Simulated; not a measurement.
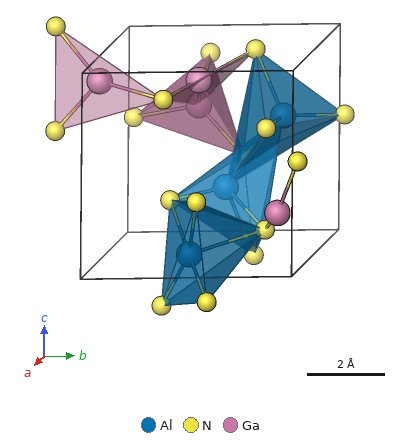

Figure 1. The structure as given in the input (polyhedral view of the cell of the calculation, seen slightly off an axis; polyhedra are completed across the faces of the cell). An atom can appear more than once, as a periodic image.

**Run report: Al3Ga4N7, single-point calculation**

- system: Al3Ga4N7 (disordered cell, 14 atoms in the cell)
- method: DFT PBE, scalar-relativistic, plane waves, PAW, no spin polarisation

It belongs to a series of runs on one base structure; here: last frame at 4000 K on a finer mesh. Figures and captions count atoms from 1; the log counts them from 0 in places.

### Output
```
band count auto-derived: 67 (N_el = 96.0; filled up to band 48; 62 by the electrons, moments and atoms)
Engine: dft, x86_64-unknown-linux-gnu
Pseudopotentials: kind: paw
Pseudopotential: Al, paw, valence charge 3, recommended cutoff 420 eV (normal), Al.paw
Pseudopotential: N, paw, valence charge 5, recommended cutoff 420 eV (normal), N.paw
Pseudopotential: Ga, paw, valence charge 13, recommended cutoff 420 eV (normal), Ga.paw
Functional definition: PBE
  parameter kappa = 0.804
  parameter beta = 0.06672455060314922
  exchange = pbe_x(kappa = kappa, mu = beta*pi^2/3)
  correlation = pbe_c(beta = beta)
Crystal: 14 atoms, lattice volume = 168.994 Å³
Basis set: ecut = 420 eV, 3309 PW (Γ), exchange–correlation on 80×80×80 points (8 copies of the dense FFT grid, shifted against one another)
Bands: 67, of which v1, the nominal top of the filled ones, is band 48 counted from 1 (47 counted from 0)
Symmetry: 1 space group operations
Space group: P1 (ITA 1), of the structure as read, at distance tolerance 5.5e-5 Å
k-points: 36 of 64 (time reversal used)
Non-local potential: Al, projectors of the file, l = 0: 2, l = 1: 2, l = 2: 1
Non-local potential: N, projectors of the file, l = 0: 2, l = 1: 2, l = 2: 1
Non-local potential: Ga, projectors of the file, l = 0: 2, l = 1: 2, l = 2: 3, l = 3: 1
PAW form: soft (Blöchl's): semilocal exchange-correlation on the pseudo side does not see the compensation charge
PAW one-centre angular grid: Al, 110 points (default); XC on 64 Gauss nodes
PAW one-centre angular grid: N, 110 points (default); XC on 64 Gauss nodes
PAW one-centre angular grid: Ga, 590 points (default); XC on 64 Gauss nodes
Initial density: superposition of atomic densities (neutral atoms: chi_scale 0, normalization atom), corrected by the library's trained network
Initial wavefunctions: pseudopotential atomic-orbital guess
Functional: x = pbe(κ = 0.804, μ = 0.2195149727645171), c = pbe(β = 0.06672455060314922)
SCF iter   1: F=—  HF=-19427.728968 eV  |F-HF|=—  |Δ(HF+E_count)|=         —  Δρ=7.81e-3  dr2=1.53e-1  ethr=1.77e-3  ⟨swp⟩=6.1  Hψ=10171  notcnv=0
preconditioner: auto → LDOS  [metal: Δε(μ)=0.016 eV  Ē_g=15.727 eV  σ=0.345 eV  W_gap=0.01  n_scr=36 (ndim 8)  ℏωp=28.0 eV  f_vac=0.029  D(μ)=3.51/eV (n_scr^D=20)  β→1.0]
SCF iter   2: F=—  HF=-19427.711078 eV  |F-HF|=—  |Δ(HF+E_count)|=   1.79e-2  Δρ=2.65e-3  dr2=1.21e-2  ethr=1.60e-4  ⟨swp⟩=2.4  Hψ=4490  notcnv=0
SCF iter   3: F=—  HF=-19427.709905 eV  |F-HF|=—  |Δ(HF+E_count)|=   1.17e-3  Δρ=1.27e-3  dr2=3.67e-3  ethr=1.26e-5  ⟨swp⟩=2.0  Hψ=4151  notcnv=0
SCF iter   4: F=—  HF=-19427.708821 eV  |F-HF|=—  |Δ(HF+E_count)|=   1.08e-3  Δρ=3.83e-4  dr2=3.62e-4  ethr=3.83e-6  ⟨swp⟩=2.0  Hψ=3797  notcnv=0
SCF iter   5: F=—  HF=-19427.708750 eV  |F-HF|=—  |Δ(HF+E_count)|=   7.15e-5  Δρ=1.06e-4  dr2=1.91e-5  ethr=3.77e-7  ⟨swp⟩=2.2  Hψ=4087  notcnv=0
SCF iter   6: F=—  HF=-19427.708705 eV  |F-HF|=—  |Δ(HF+E_count)|=   4.47e-5  Δρ=3.53e-5  dr2=2.38e-6  ethr=1.98e-8  ⟨swp⟩=2.0  Hψ=4118  notcnv=0
SCF iter   7: F=—  HF=-19427.708706 eV  |F-HF|=—  |Δ(HF+E_count)|=   7.96e-7  Δρ=1.09e-5  dr2=2.33e-7  ethr=2.48e-9  ⟨swp⟩=2.0  Hψ=3241  notcnv=0
SCF iter   8: F=-19427.708706 eV  HF=-19427.708706 eV  |F-HF|=1.04e-8  |Δ(HF+E_count)|=   7.96e-8  Δρ=3.44e-6  dr2=2.01e-8  ethr=1.04e-10  ⟨swp⟩=10.2  Hψ=15755  notcnv=0
SCF 1 converged in 8 iterations: F = -19427.708706 eV  dr2 = 2.01e-8
  greatest PAW one-centre occupation: 0.996 electrons in one spin orbital (limit 2), on the Ga atom at site 10 (counted from 0), in its partial waves of l = 2
```

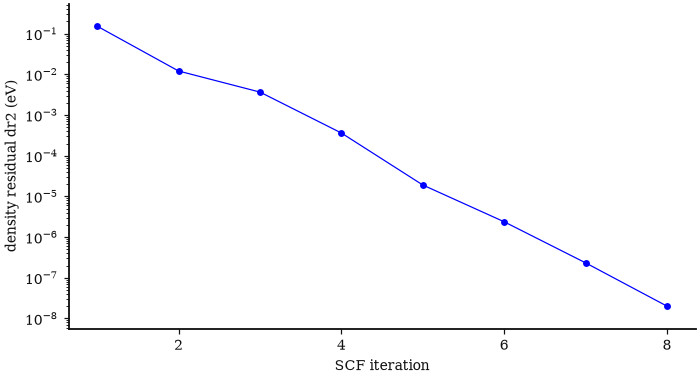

Figure 2. Convergence of the self-consistent field: density residual dr2 against the SCF iteration. The residual falls at every step.

```
SCF converged after 8 iterations
Free energy (F): -19427.708706 eV
Harris-Foulkes:  -19427.708706 eV  (|F-HF|=1.04e-8)
Internal energy: -19426.357671 eV  (E = F + TS)
E sigma→0 (E₀):  -19427.033189 eV
Entropy (-TS):   -1.351035 eV (-96.502 meV/atom)
Fermi energy:    8.512085 eV
--- Per-component energies (eV) ---
  E_band       = -149.987285
  E_kinetic    = 1466.251838
  E_local      = -10354.473313  (includes V_loc(G=0)·N_el)
  E_nonlocal   = 2064.284329
  E_hartree    = 4666.835994
  E_xc         = -820.953288
  E_vxc        = -859.760179  (∫ρ·V_xc dr)
  E_paw        = -10255.608527  (= ΣΔE_a)
  E_vpaw       = -1799.961148  (= ΣTr[D̂ρ^β])
  E_aug_tail   = 0.000213  (compensation charges beyond the density's cutoff)
  E_ewald      = -6192.694919
  E_smearing   = -1.351035  (= −TS)
  E_closure    = -0.000000  (closes the sum)
  Σ components = -19427.708706   (vs F -19427.708706, Δ=0.00e0)
--- Forces (eV/Å), atoms counted from 1 ---
  atom   1  Al     4.09688676     4.24318214    -4.54814110
  atom   2  Al    -1.32595788     2.53775922     1.63933868
  atom   3  Al    -0.02636271     1.25734312     2.39917486
  atom   4  N      5.30188497    -4.99442720    -2.14362130
  atom   5  N      1.42669059    -1.52391723     0.35971134
  atom   6  N     -1.27628238    -0.52975677    -0.90166511
  atom   7  N      0.36473652    -1.68427552    -1.84837188
  atom   8  N      0.91435160    -1.25922226    -0.64367734
  atom   9  N     -2.89172011    -0.80301262     0.61459352
  atom  10  N     -6.58029818     2.34628347     1.23457591
  atom  11  Ga     0.88002656     1.27800684     4.28079496
  atom  12  Ga     0.30735543     0.23427766    -1.93521592
  atom  13  Ga    -2.02097647    -0.72640164     0.63483849
  atom  14  Ga     0.82964994    -0.37587021     0.85764499
  max |Σ_I F_I| component: 3.10e-5 eV/Å
--- Stress (GPa, compression-positive) ---
       19.808301     -11.073149       0.358047
      -11.073152      21.134004       1.965904
        0.358083       1.965868      17.885203
  P = ⅓ Tr σ = 19.6092 GPa (196.092 kbar)
--- Band table (eV; the first three rows and the last of 36) ---
  k-point 0: bands = ["-9.0498", "-8.2138", "-8.1509", "-7.3603", "-7.2252", "-6.9379", "-6.7483", "-6.7026", "-6.6545", "-6.6404", "-6.5934", "-6.5638", "-6.5349", "-6.4763", "-6.4508", "-6.3671", "-6.3237", "-6.2708", "-6.2328", "-6.1982", "-6.1391", "-5.5609", "-5.4406", "-4.8640", "-4.7039", "-4.3038", "-3.9275", "0.4829", "0.8469", "1.2062", "1.7920", "2.3391", "2.8243", "3.4042", "4.0657", "4.1243", "4.2345", "4.7833", "4.9202", "5.7108", "5.8555", "6.4244", "6.5513", "6.9628", "7.3564", "7.5710", "7.7554", "7.9678", "8.5003", "9.7346", "10.9042", "11.6279", "11.9019", "13.0536", "13.1565", "13.6243", "13.9972", "14.3426", "15.0221", "15.6926", "15.8045", "16.0664", "16.4121", "16.9572", "17.2881", "17.7458", "17.9610"]
  k-point 1: bands = ["-8.9346", "-8.3529", "-8.0919", "-7.4092", "-7.1926", "-6.9380", "-6.7425", "-6.7022", "-6.6575", "-6.6468", "-6.5871", "-6.5569", "-6.5316", "-6.4794", "-6.4429", "-6.3672", "-6.3220", "-6.2636", "-6.2241", "-6.1910", "-6.1188", "-5.6745", "-5.3926", "-4.9684", "-4.6935", "-4.3334", "-4.0005", "0.6156", "0.9026", "1.3290", "1.8511", "2.3720", "3.1439", "3.4814", "3.8679", "4.0088", "4.3217", "4.7864", "5.0857", "5.5625", "5.9199", "6.0990", "6.3946", "6.7751", "7.2890", "7.5355", "7.8684", "8.0080", "8.3480", "9.8266", "10.8164", "11.6538", "12.1356", "12.7933", "13.2339", "13.7145", "14.1804", "14.2944", "15.2464", "15.4693", "15.6613", "16.3683", "16.6752", "16.9465", "17.4114", "17.5198", "17.9230"]
  k-point 2: bands = ["-8.7176", "-8.5632", "-8.0661", "-7.4447", "-7.1718", "-6.9377", "-6.7356", "-6.7018", "-6.6609", "-6.6539", "-6.5864", "-6.5429", "-6.5266", "-6.4860", "-6.4346", "-6.3672", "-6.3198", "-6.2535", "-6.2190", "-6.1835", "-6.0259", "-5.9050", "-5.3461", "-4.8992", "-4.7362", "-4.4248", "-4.0859", "0.7438", "1.1530", "1.3342", "1.5489", "3.0479", "3.2091", "3.4566", "3.7721", "4.0961", "4.5688", "4.7089", "5.0667", "5.4288", "5.5953", "5.8584", "6.2303", "6.5314", "7.1412", "7.5910", "7.7768", "8.0623", "8.6912", "9.8669", "10.7130", "11.6243", "12.3390", "12.5957", "13.2686", "13.8382", "14.3297", "14.4594", "15.1343", "15.3954", "15.8691", "16.3170", "16.8208", "17.0081", "17.1761", "17.6350", "17.9344"]
  k-point 35: bands = ["-8.4734", "-8.3475", "-8.2829", "-7.4625", "-7.3032", "-6.9288", "-6.7532", "-6.7198", "-6.6445", "-6.6114", "-6.5522", "-6.5477", "-6.5272", "-6.4811", "-6.4109", "-6.3397", "-6.3298", "-6.2975", "-6.2039", "-6.1579", "-5.8208", "-5.6848", "-5.6513", "-5.2114", "-4.9182", "-4.7393", "-4.2484", "0.4491", "1.5831", "1.9500", "2.6525", "2.7376", "3.2024", "3.3147", "3.7694", "4.2556", "4.5964", "4.8687", "5.1585", "5.2761", "5.7541", "6.1293", "6.3933", "6.6317", "6.7360", "7.1961", "7.2585", "7.9194", "9.1939", "9.9366", "10.5052", "11.4738", "12.1994", "12.8617", "13.2592", "13.4178", "14.0559", "14.3263", "14.7626", "15.1630", "15.2807", "15.5495", "16.3710", "17.0575", "17.2524", "17.3516", "17.9196"]
--- Löwdin populations: 14 sites ---
  site symbol       q [e]
     0     Al      1.8879
     1     Al      1.9265
     2     Al      1.9176
     3      N      5.8541
     4      N      5.7632
     5      N      5.7132
     6      N      5.7609
     7      N      5.7168
     8      N      5.7610
     9      N      5.9546
    10     Ga     12.2733
    11     Ga     12.2341
    12     Ga     12.2727
    13     Ga     12.4483
  spilling = 0.005371 (of n_electrons = 96.000000)
```

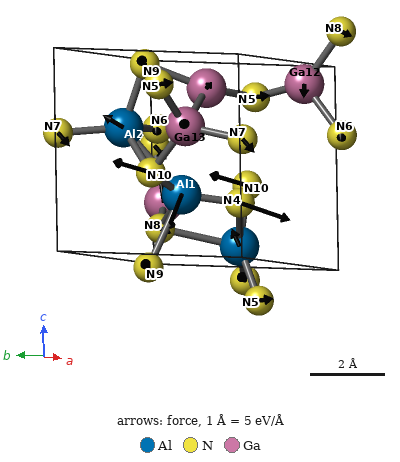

Figure 3. Forces on the atoms as black arrows (ball-and-stick view of the cell of the calculation, seen at an oblique angle; bonded neighbours outside the cell are drawn too; atoms are numbered from 1 in the order of the input). The largest act on N4 (7.59 eV/Å); Al1 (7.45 eV/Å); N10 (7.09 eV/Å); Ga11 (4.55 eV/Å), among others. The geometry is not a stationary point of this energy.

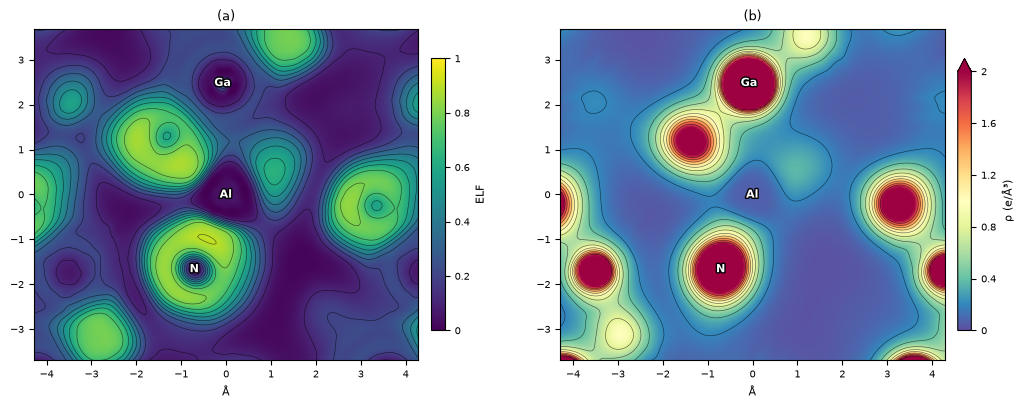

Figure 4. (a) electron localisation function; (b) valence electron density on the (111) plane of the calculation cell. Atoms in the plane: Al, N and Ga. Away from the nuclei the density in this plane falls to 0.02 e/Å³ at its lowest. The fields are those of the smooth PAW valence density.

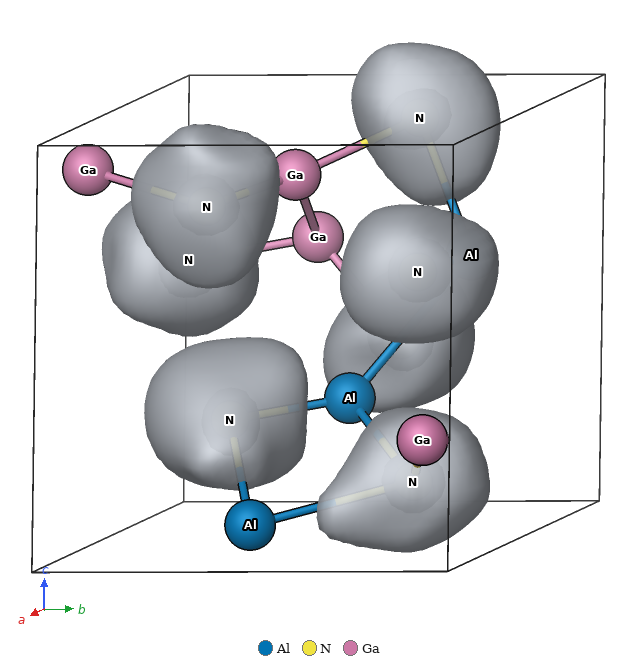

Figure 5. Isosurface of the ELF at 0.65 (grey), seen slightly off an axis. Only the valence region is drawn (cores and ρ < 0.01 e/Å³ removed). Sticks mark near contacts. The outline is the calculation cell. Along the contacts the grid gives the following. Al–N (1.60 Å): the ELF is about 0.85 at the midpoint. Ga–N (1.78 Å): the ELF is about 0.55 at the midpoint.

The run was set up as follows.

### Input file
```yaml
crystal:
  lattice:
    - [5.42341, -0.021816, -0.102099]
    - [-0.021816, 5.673736, 0.183245]
    - [-0.102099, 0.183245, 5.499889]
  atoms:
    - { symbol: Al, position: [0.4753752298, 0.5689532574, 0.3204338755] }
    - { symbol: Al, position: [0.3450746603, 0.8092427359, 0.6348108733] }
    - { symbol: Al, position: [0.9328656119, 0.4990929824, 0.0990551815] }
    - { symbol: "N", position: [0.6468276547, 0.3437330232, 0.2988638463] }
    - { symbol: "N", position: [0.8360838223, 0.3489330888, 0.8296183149] }
    - { symbol: "N", position: [0.6877061617, 0.8050370664, 0.650853674] }
    - { symbol: "N", position: [0.1319338331, 0.0536779913, 0.5880864168] }
    - { symbol: "N", position: [0.7018965989, 0.8066857332, 0.1618272975] }
    - { symbol: "N", position: [0.3035400739, 0.6665255584, 0.9492059399] }
    - { symbol: "N", position: [0.1999749901, 0.5901037796, 0.4117925248] }
    - { symbol: Ga, position: [0.9725867838, 0.9250773749, 0.3034125132] }
    - { symbol: Ga, position: [0.7223008215, 0.0214343259, 0.8976328502] }
    - { symbol: Ga, position: [0.126747724, 0.3605375052, 0.641004727] }
    - { symbol: Ga, position: [0.5182261523, 0.4462361593, 0.8513074356] }
basis:
  ecutwfc: 420
kpoints:
  mp_grid: { grid: [4, 4, 4] }
hamiltonian:
  xc: pbe
scf:
  occupations: { method: fermi_dirac, width: 0.3447 }
output:
  forces: true
  stress: true
  eigenvalues: true
  populations: true
  write_density: true
  write_potential: true
  elf: true
  volumetric_format: npy
```

Launch command:
```bash
dft run input.yaml --threads 2 --pin off --max-ram 5120MiB --backend cpu --events-out ev --progress --plain --runs-dir out
```

### Key numbers

```tsv
quantity	value
outcome	converged
electrons treated	96
free energy	−19427.7087 eV
Fermi energy	8.512 eV
gap on the k-point mesh	none (metallic)
pressure	19.61 GPa
largest force (length of the vector)	7.593 eV/Å
hardware	2 threads of Intel Xeon @ 2.50GHz (Skylake/Cascade Lake), 189 GiB of memory available, shared host
wall time	60 s (CPU time 1.9 min)
peak memory	0.65 GiB
```
